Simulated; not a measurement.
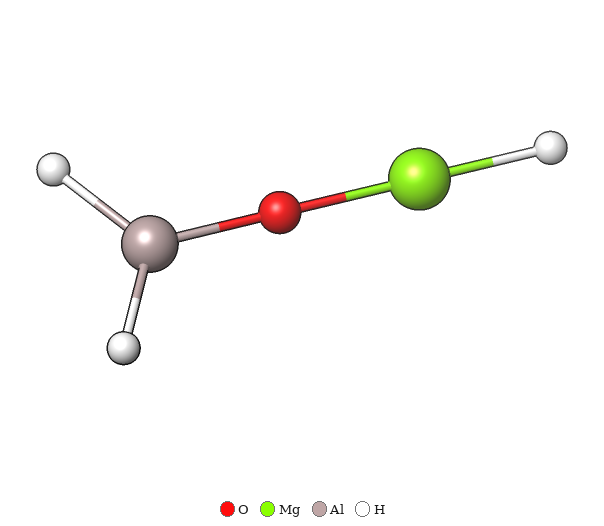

A ball-and-stick model of a molecule. Every bond is drawn as one stick, whatever its order.

Computed geometry: PBE0-D4/def2-TZVP optimisation. No frequency run is at hand to confirm it as a minimum.

What does the picture show?

Formula AlH₃MgO. All atoms lie on one plane. Coordination: 1 O linear; 1 Mg linear; 1 Al trigonal planar.

More results for the same structure follow; atom numbers are the same in all pictures, views and colours differ.

## Dipole moment

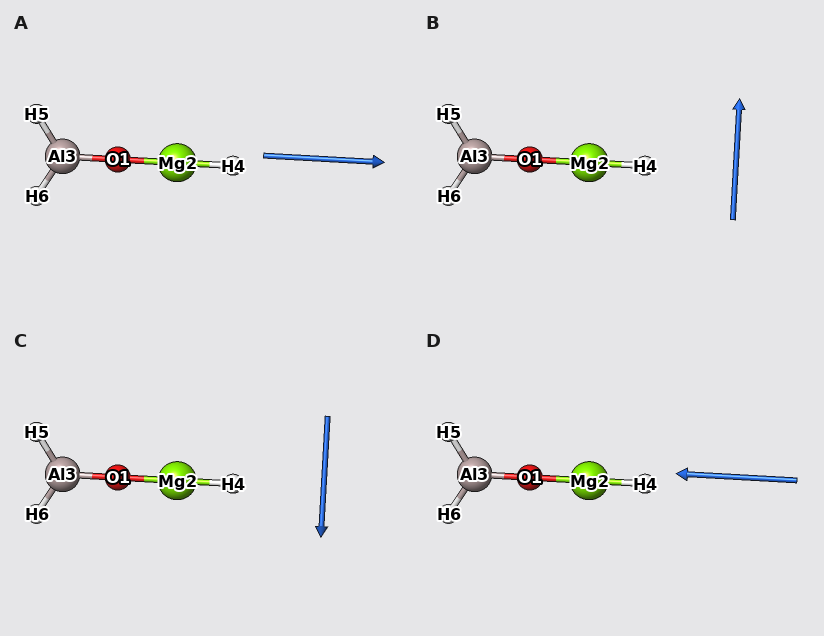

The same molecule four times, each with an arrow. No frequency run is at hand to confirm it as a minimum. Properties computed with RKS PBE0-D4/def2-TZVP.

Which arrow points along the dipole moment, from the negative to the positive end?

A. The dipole moment is 1.07 D; it points from the side of H5, H6 to the side of H4 (the outermost atoms at the two ends).

## Electronic properties

No frequency run is at hand to confirm it as a minimum. Properties computed with RKS PBE0-D4/def2-TZVPP.

What is the LUMO energy (Kohn–Sham orbital)?

−0.84 eV.

Estimate the HOMO energy (Kohn–Sham orbital).

−7.53 eV.

## Charges

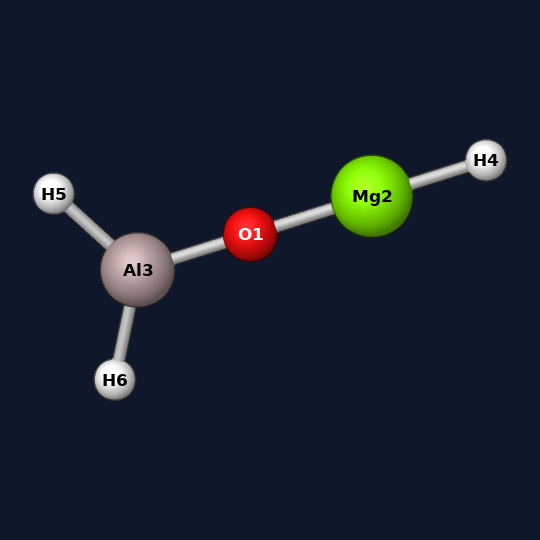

The questions are on Mulliken charges. No frequency run is at hand to confirm it as a minimum. Method: RKS PBE0-D4/def2-TZVP.

List the Mulliken charges.

```tsv
atom	value (e)
O1	−0.64
Mg2	0.64
Al3	0.36
H4	−0.14
H5	−0.11
H6	−0.11
```

Mulliken values depend strongly on the basis set and can even reverse the polarity of a bond.

Wall time of the runs with 6 atoms in the input: PBE0-D4/def2-TZVPP, 1.9 s; PBE0-D4/def2-TZVP, 9 s. They ran on 2 threads of Arm Neoverse V1. Launch command: `dft run in.yaml --threads 2 --pin off --events-out ev --progress --plain --max-ram 4352MiB`. This isn't a like-for-like benchmark. The hosts were shared, and the program was a development build.
